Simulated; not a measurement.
Geometry relaxation, with input and output: BH$_{3}$ClOF

- system: BH$_{3}$ClOF
- method: RHF/def2-SVPD

It belongs to a series of runs on one base structure; here: end point A relaxed.

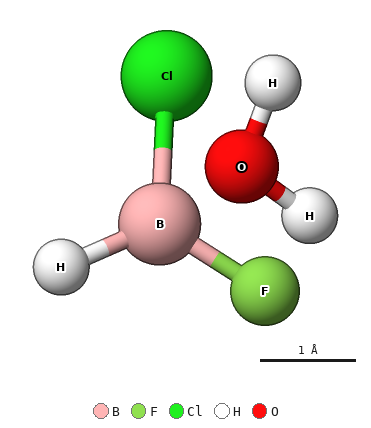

*The starting structure (ball-and-stick view, seen at a tilt).*

Bond lengths as drawn: B–Cl 1.77 Å, B–F 1.32 Å, B–H 1.18 Å and H–O 0.94 to 0.97 Å.

Input file:
```yaml
crystal:
  periodic: [false, false, false]
  atoms:
    - { symbol: B, position_ang: [-0.032846, -0.32166, -0.075366] }
    - { symbol: F, position_ang: [-0.134168, -0.622907, 1.202246] }
    - { symbol: Cl, position_ang: [1.520976, -0.623297, -0.865771] }
    - { symbol: H, position_ang: [-0.983705, -0.000865, -0.703869] }
    - { symbol: O, position_ang: [0.35388, 1.99938, 1.050691] }
    - { symbol: H, position_ang: [1.238666, 2.325786, 1.000608] }
    - { symbol: H, position_ang: [0.334398, 1.369762, 1.785262] }
basis:
  gaussian: { orbitals: def2-SVPD }
hamiltonian:
  xc: hf
relax:
  f_tol: 0.03
  max_steps: 50
output:
  orbitals: {}
```

Machine: 2 threads of Arm Neoverse V1, 24 GiB of memory available, shared host.

Launched with:
```bash
dft run input.yaml --threads 2 --pin off --max-ram 3072MiB --backend cpu --events-out ev --progress --plain --runs-dir out
```

The program's output:
```
The last accepted step is kept in [file] (removed where the run ends without a failure and the disk answers)
Engine: dft, aarch64-unknown-linux-gnu
Functional definition: HF
  exchange = exact_x
  correlation = 0
1198 factors; integrals over basis functions are off by at most 3.1e-4 eV
mean field evaluation 1: about -17957.7969 eV, gradient 3.8e1 eV
mean field evaluation 2: about -17957.8498 eV, gradient 3.8e1 eV
mean field evaluation 4: about -17960.7236 eV, gradient 2.7e0 eV
mean field evaluation 8: about -17960.7566 eV, gradient 1.8e-4 eV
mean field -17960.75655866 eV, -660.0456292926 hartree, gradient 1.1e-5 eV, S^2 0.000000; 0 other end points of the search recorded, 0 dependent functions left out
the calculation of the forces begins
reference -17960.75655866 eV, -660.0456292926 hartree; 21, 21 occupied and 96, 96 virtual orbitals, 1198 factors
relax step   1: F+E_penalty+E_count = -17960.75655866 eV  Δ(F+E_penalty+E_count) = +0.000e0 eV  max|allowed force component| = 1.063e0 eV/Å  Δτ_max = 0.0000 Å  (34 SCF iters, accepted)
these checks for a lower state are left out or cut short: starts, cluster_reference, orbital_swaps, neighbouring_geometries, increment
1198 factors; integrals over basis functions are off by at most 3.8e-4 eV
mean field evaluation 16: about -17960.7425 eV, gradient 4.0e-3 eV
mean field -17960.74252897 eV, -660.0451137113 hartree, gradient 3.6e-5 eV, S^2 0.000000; 0 other end points of the search recorded, 0 dependent functions left out
[... from here on the field's lines of each further geometry are left out, up to the last ...]
relax step   2: F+E_penalty+E_count = -17960.74252897 eV  Δ(F+E_penalty+E_count) = +1.403e-2 eV  max|allowed force component| = 2.442e0 eV/Å  Δτ_max = 0.1939 Å  (32 SCF iters, rejected (line search))
relax step   3: F+E_penalty+E_count = -17960.79428190 eV  Δ(F+E_penalty+E_count) = -3.772e-2 eV  max|allowed force component| = 6.900e-1 eV/Å  Δτ_max = 0.0953 Å  (32 SCF iters, accepted)
relax step   4: F+E_penalty+E_count = -17960.81313758 eV  Δ(F+E_penalty+E_count) = -1.886e-2 eV  max|allowed force component| = 1.073e0 eV/Å  Δτ_max = 0.0974 Å  (32 SCF iters, accepted)
relax step   5: F+E_penalty+E_count = -17960.82980304 eV  Δ(F+E_penalty+E_count) = -1.667e-2 eV  max|allowed force component| = 5.506e-1 eV/Å  Δτ_max = 0.0959 Å  (33 SCF iters, accepted)
relax step   6: F+E_penalty+E_count = -17960.82754280 eV  Δ(F+E_penalty+E_count) = +2.260e-3 eV  max|allowed force component| = 6.872e-1 eV/Å  Δτ_max = 0.1039 Å  (32 SCF iters, rejected (line search))
relax step   7: F+E_penalty+E_count = -17960.84447922 eV  Δ(F+E_penalty+E_count) = -1.468e-2 eV  max|allowed force component| = 2.372e-1 eV/Å  Δτ_max = 0.0520 Å  (33 SCF iters, accepted)
relax step   8: F+E_penalty+E_count = -17960.84975441 eV  Δ(F+E_penalty+E_count) = -5.275e-3 eV  max|allowed force component| = 7.469e-1 eV/Å  Δτ_max = 0.0893 Å  (32 SCF iters, accepted)
relax step   9: F+E_penalty+E_count = -17960.85412089 eV  Δ(F+E_penalty+E_count) = -4.366e-3 eV  max|allowed force component| = 3.710e-1 eV/Å  Δτ_max = 0.0399 Å  (33 SCF iters, accepted)
relax step  10: F+E_penalty+E_count = -17960.85440614 eV  Δ(F+E_penalty+E_count) = -2.853e-4 eV  max|allowed force component| = 1.807e-1 eV/Å  Δτ_max = 0.0349 Å  (33 SCF iters, accepted)
relax step  11: F+E_penalty+E_count = -17960.85709977 eV  Δ(F+E_penalty+E_count) = -2.694e-3 eV  max|allowed force component| = 1.166e-1 eV/Å  Δτ_max = 0.0302 Å  (33 SCF iters, accepted)
relax step  12: F+E_penalty+E_count = -17960.85766660 eV  Δ(F+E_penalty+E_count) = -5.668e-4 eV  max|allowed force component| = 7.095e-2 eV/Å  Δτ_max = 0.0090 Å  (34 SCF iters, accepted)
the calculation of the forces begins
reference -17960.85799446 eV, -660.0493569896 hartree; 21, 21 occupied and 96, 96 virtual orbitals, 1198 factors
relax step  13: F+E_penalty+E_count = -17960.85799446 eV  Δ(F+E_penalty+E_count) = -3.279e-4 eV  max|allowed force component| = 2.423e-2 eV/Å  Δτ_max = 0.0186 Å  (33 SCF iters, accepted)
1198 factors; integrals over basis functions are off by at most 3.3e-4 eV
mean field evaluation 96: about -17960.7755 eV, gradient 5.9e-1 eV
```

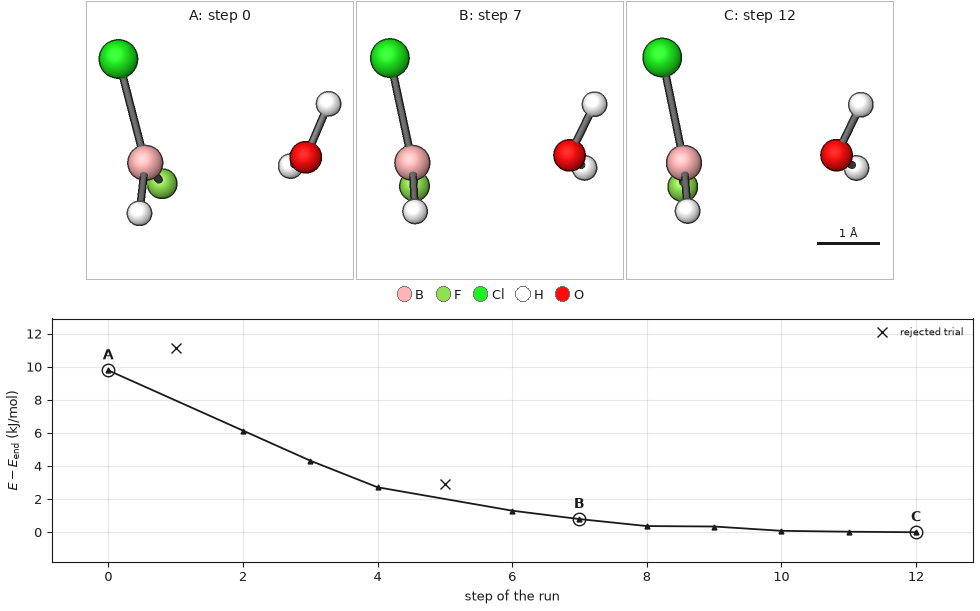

*Frames of the relaxation (ball-and-stick view, seen at a tilt) above the curves, on which the letters mark them (the first geometry is step 0 here and step 1 in the log).*

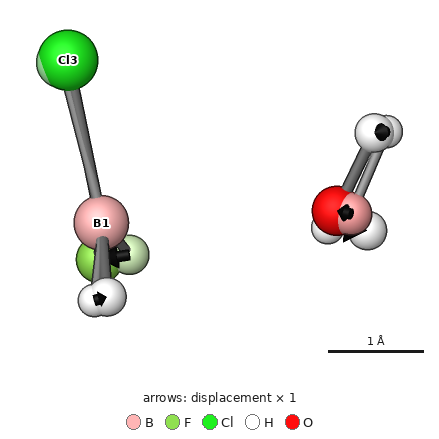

*Start (faint) and end (solid) with the displacements as black arrows, at true length (ball-and-stick view, seen at a tilt). The two geometries are laid on each other by the best rigid fit.*

After 12 geometry steps the energy has fallen by 9.79 kJ/mol. The largest force component goes from 1.1 to 0.024 eV/Å. The line search rejected the trial steps at points 1, 5 (counted from 0) and went back. H7 moves most after the best rigid fit: 0.42 Å. By element the largest moves are H 0.42 Å, F 0.32 Å, O 0.17 Å, Cl 0.07 Å, B 0.03 Å. Among the contacts that change: O5–H7 0.968 → 0.945 Å, B1–Cl3 1.769 → 1.781 Å, B1–F2 1.317 → 1.311 Å. (Atoms are counted from 1 in the order of the input.)

```
mean field -17960.85799446 eV, -660.0493569896 hartree, gradient 4.1e-5 eV, S^2 0.000000; 1 other end points of the search recorded, 0 dependent functions left out
the calculation of the forces begins
reference -17960.85799446 eV, -660.0493569896 hartree; 21, 21 occupied and 96, 96 virtual orbitals, 1198 factors
Total energy: -17960.85799446 eV, -660.0493569896 hartree
Atom 0 at    -0.034556    -0.351037    -0.064161 Å, force     0.024232     0.001726     0.001676 eV/Å
Atom 1 at    -0.213305    -0.918246     1.104137 Å, force    -0.011442     0.001805    -0.005946 eV/Å
Atom 2 at     1.548827    -0.565499    -0.850974 Å, force    -0.006929     0.004826     0.002236 eV/Å
Atom 3 at    -0.935077     0.124643    -0.667399 Å, force    -0.005101    -0.003027     0.005695 eV/Å
Atom 4 at     0.384138     1.829212     1.048607 Å, force    -0.014086    -0.006915    -0.011095 eV/Å
Atom 5 at     1.191297     2.270902     0.835329 Å, force    -0.002371    -0.007641     0.014171 eV/Å
Atom 6 at     0.355877     1.736224     1.988262 Å, force     0.015697     0.009226    -0.006737 eV/Å
Dipole moment:     0.087709     0.408726     0.274517 e Å
```

Trajectory as extended XYZ (Å, eV, eV/Å), 13 frames, from step=1 to step=13:
```
7
Properties=species:S:1:pos:R:3:forces:R:3 step=1 energy=-17960.75656
B    -0.0328   -0.3217   -0.0754   -0.0546  -0.1126  -0.0122
F    -0.1342   -0.6229    1.2022   -0.0426  -0.1852  -0.0607
Cl    1.5210   -0.6233   -0.8658    0.0089   0.0353  -0.0064
H    -0.9837   -0.0009   -0.7039    0.0268   0.0543   0.0120
O     0.3539    1.9994    1.0507    0.0177  -0.8932   0.8981
H     1.2387    2.3258    1.0006   -0.0185   0.0388   0.0116
H     0.3344    1.3698    1.7853    0.0622   1.0627  -0.8423
7
Properties=species:S:1:pos:R:3:forces:R:3 step=2 energy=-17960.74253 accepted=F
B    -0.0588   -0.3970   -0.0990    0.2010   0.4881   0.2917
F    -0.1618   -0.7245    1.1722   -0.0919  -0.2577  -0.2685
Cl    1.5230   -0.5896   -0.8761   -0.0899  -0.1750  -0.0483
H    -0.9931    0.0024   -0.7116    0.0075  -0.1912  -0.0024
O     0.4037    1.9332    0.9938    0.5121  -0.6080   2.4419
H     1.2509    2.3723    1.0192   -0.5152  -0.1827  -0.2739
H     0.3334    1.5294    1.8953   -0.0237   0.9265  -2.1405
7
Properties=species:S:1:pos:R:3:forces:R:3 step=3 energy=-17960.79428
B    -0.0376   -0.3344   -0.0732   -0.0977  -0.2319   0.0538
F    -0.1648   -0.7111    1.1833    0.0198   0.0370  -0.1319
Cl    1.5239   -0.6142   -0.8572    0.0325   0.0462  -0.0047
H    -0.9787    0.0151   -0.7003    0.0273   0.0926   0.0121
O     0.3639    1.9940    1.0411    0.0649  -0.6391   0.6656
H     1.2366    2.3535    0.9871   -0.0660   0.0053  -0.0133
H     0.3538    1.4233    1.8130    0.0191   0.6900  -0.5815
7
Properties=species:S:1:pos:R:3:forces:R:3 step=4 energy=-17960.81314
B    -0.0431   -0.3617   -0.0842   -0.0487  -0.0196   0.2436
F    -0.1769   -0.7582    1.1670    0.0159   0.0167  -0.2740
Cl    1.5262   -0.6140   -0.8641    0.0041  -0.0206  -0.0161
H    -0.9743    0.0311   -0.7027    0.0327  -0.0077   0.0092
O     0.3751    1.9618    1.0268    0.2493  -0.5474   1.0730
H     1.2302    2.3681    0.9772   -0.2055  -0.0485  -0.0830
H     0.3600    1.4991    1.8738   -0.0478   0.6271  -0.9526
7
Properties=species:S:1:pos:R:3:forces:R:3 step=5 energy=-17960.82980
B    -0.0594   -0.3898   -0.0986    0.0137  -0.0726   0.5506
F    -0.2085   -0.8208    1.1444    0.0595   0.1336  -0.5427
Cl    1.5368   -0.5681   -0.8471   -0.0472  -0.0440  -0.0075
H    -0.9855    0.0033   -0.7221    0.0010  -0.0038  -0.0158
O     0.3827    1.9791    1.0615    0.3065  -0.0630   0.1724
H     1.2513    2.3432    0.9333   -0.3508  -0.1410   0.0529
H     0.3799    1.5793    1.9224    0.0172   0.1909  -0.2100
7
Properties=species:S:1:pos:R:3:forces:R:3 step=6 energy=-17960.82754 accepted=F
B    -0.0319   -0.3530   -0.0953   -0.1518  -0.5855   0.2639
F    -0.1896   -0.8425    1.1206    0.0692   0.2618  -0.2769
Cl    1.5258   -0.6519   -0.8926    0.0237   0.1671   0.0380
H    -0.9621    0.0309   -0.7183    0.0483   0.2226   0.0353
O     0.3706    1.9433    1.0725    0.2356  -0.2341   0.6022
H     1.2184    2.3398    0.9201   -0.2137  -0.0756   0.0246
H     0.3661    1.6597    1.9869   -0.0114   0.2437  -0.6872
7
Properties=species:S:1:pos:R:3:forces:R:3 step=7 energy=-17960.84448
B    -0.0473   -0.3785   -0.0907   -0.0457  -0.0372   0.2372
F    -0.2013   -0.8414    1.1315    0.0256   0.0490  -0.2053
Cl    1.5350   -0.5908   -0.8599    0.0219  -0.0118  -0.0228
H    -0.9679    0.0403   -0.7059    0.0105   0.0176  -0.0090
O     0.3786    1.9427    1.0552    0.1623  -0.0649   0.1358
H     1.2317    2.3306    0.9160   -0.1781  -0.0702   0.0189
H     0.3683    1.6233    1.9476    0.0034   0.1175  -0.1548
7
Properties=species:S:1:pos:R:3:forces:R:3 step=8 energy=-17960.84975
B    -0.0370   -0.3713   -0.0807   -0.0942   0.0623  -0.0692
F    -0.2022   -0.8900    1.1090   -0.0241  -0.0523   0.1150
Cl    1.5359   -0.5990   -0.8671    0.0890   0.0024  -0.0495
H    -0.9476    0.0879   -0.6844    0.0315   0.0039   0.0121
O     0.3823    1.8845    1.0470    0.0695  -0.1368   0.7469
H     1.2101    2.3114    0.8832   -0.0651  -0.0275  -0.0282
H     0.3558    1.7026    1.9867   -0.0065   0.1480  -0.7271
7
Properties=species:S:1:pos:R:3:forces:R:3 step=9 energy=-17960.85412
B    -0.0354   -0.3639   -0.0814   -0.0658   0.0662   0.0485
F    -0.2019   -0.8794    1.1109   -0.0266  -0.0856   0.0454
Cl    1.5378   -0.5927   -0.8681    0.0892  -0.0104  -0.0543
H    -0.9447    0.0920   -0.6871    0.0018   0.0100  -0.0098
O     0.3900    1.8459    1.0536    0.0054  -0.0126   0.3646
H     1.1977    2.2995    0.8697   -0.0027   0.0000  -0.0234
H     0.3537    1.7248    1.9960   -0.0013   0.0323  -0.3710
7
Properties=species:S:1:pos:R:3:forces:R:3 step=10 energy=-17960.85441
B    -0.0258   -0.3444   -0.0655   -0.1807  -0.1761  -0.0182
F    -0.2113   -0.9120    1.1028    0.0308   0.0635   0.0328
Cl    1.5369   -0.5978   -0.8668    0.1388   0.0473  -0.0190
H    -0.9319    0.1133   -0.6740    0.0082   0.0947   0.0274
O     0.3906    1.8311    1.0524    0.0126  -0.0069  -0.0867
H     1.1848    2.3025    0.8551    0.0006  -0.0072  -0.0168
H     0.3538    1.7335    1.9899   -0.0102  -0.0153   0.0806
7
Properties=species:S:1:pos:R:3:forces:R:3 step=11 energy=-17960.85710
B    -0.0313   -0.3539   -0.0650   -0.0976   0.0332   0.1135
F    -0.2149   -0.9171    1.1070    0.0158   0.0179  -0.0733
Cl    1.5454   -0.5737   -0.8508    0.0802  -0.0252  -0.0413
H    -0.9311    0.1322   -0.6616    0.0014  -0.0278  -0.0105
O     0.3873    1.8267    1.0425    0.0159   0.0266  -0.0953
H     1.1859    2.2901    0.8429   -0.0094  -0.0152  -0.0098
H     0.3560    1.7219    1.9789   -0.0062  -0.0095   0.1166
7
Properties=species:S:1:pos:R:3:forces:R:3 step=12 energy=-17960.85767
B    -0.0310   -0.3527   -0.0660   -0.0709   0.0043   0.0573
F    -0.2141   -0.9152    1.1052    0.0155   0.0086  -0.0337
Cl    1.5460   -0.5778   -0.8546    0.0445  -0.0032  -0.0159
H    -0.9322    0.1277   -0.6651    0.0076  -0.0065  -0.0075
O     0.3854    1.8290    1.0463    0.0134   0.0065   0.0215
H     1.1859    2.2871    0.8427   -0.0051  -0.0093  -0.0116
H     0.3571    1.7282    1.9853   -0.0049  -0.0004  -0.0101
7
Properties=species:S:1:pos:R:3:forces:R:3 step=13 energy=-17960.85799
B    -0.0346   -0.3510   -0.0642    0.0242   0.0017   0.0017
F    -0.2133   -0.9182    1.1041   -0.0114   0.0018  -0.0059
Cl    1.5488   -0.5655   -0.8510   -0.0069   0.0048   0.0022
H    -0.9351    0.1246   -0.6674   -0.0051  -0.0030   0.0057
O     0.3841    1.8292    1.0486   -0.0141  -0.0069  -0.0111
H     1.1913    2.2709    0.8353   -0.0024  -0.0076   0.0142
H     0.3559    1.7362    1.9883    0.0157   0.0092  -0.0067
```

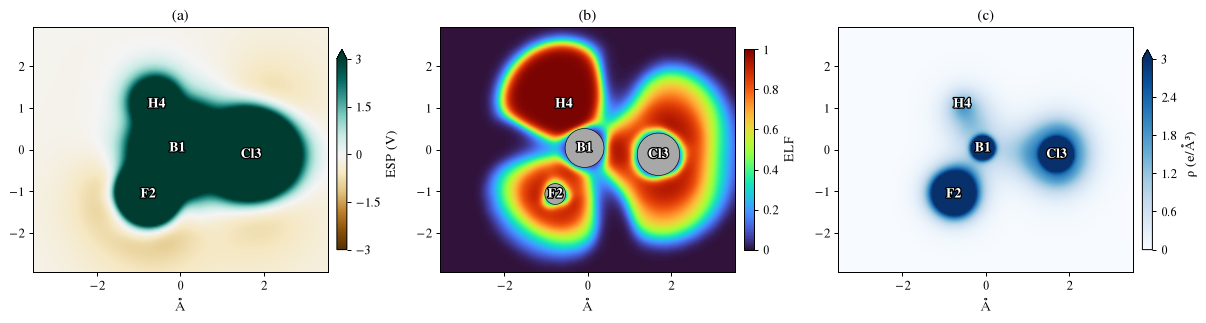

*(a) electrostatic potential; (b) electron localisation function; (c) total electron density on the plane of atoms F2, B1 and Cl3. Grey discs, where drawn, cover atomic cores.*

The section cuts through B, F, Cl and H sites. B–H (1.18 Å): ρ is about 1.3 e/Å³ halfway; the ELF climbs to about 1 towards the hydrogen, as it does in any bond to H (a covalent bond by its length).

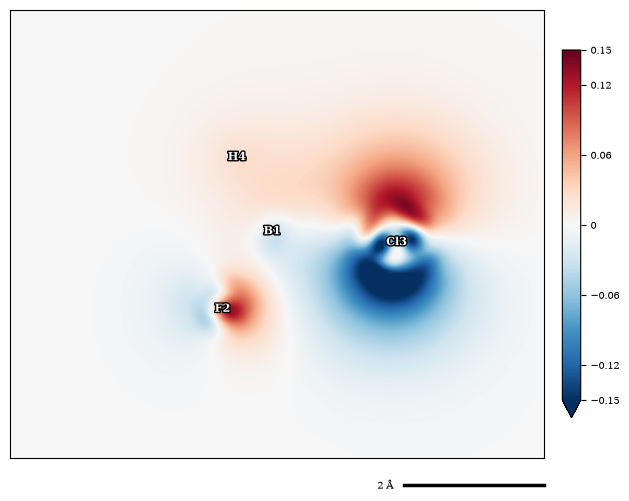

*One frontier orbital on the plane of atoms F2, B1 and Cl3 (values in Å⁻³ᐟ²; the overall sign is arbitrary).*

The HOMO−1, at −12.84 eV.

Results in brief:

| quantity | value |
| --- | --- |
| outcome | converged |
| total energy | −17960.8580 eV |
| mean-field energy | −17960.8580 eV |
| largest force (length of the vector) at the end | 0.024 eV/Å |
| wall time | 21 s (CPU time 40 s) |
| peak memory | 0.23 GiB |
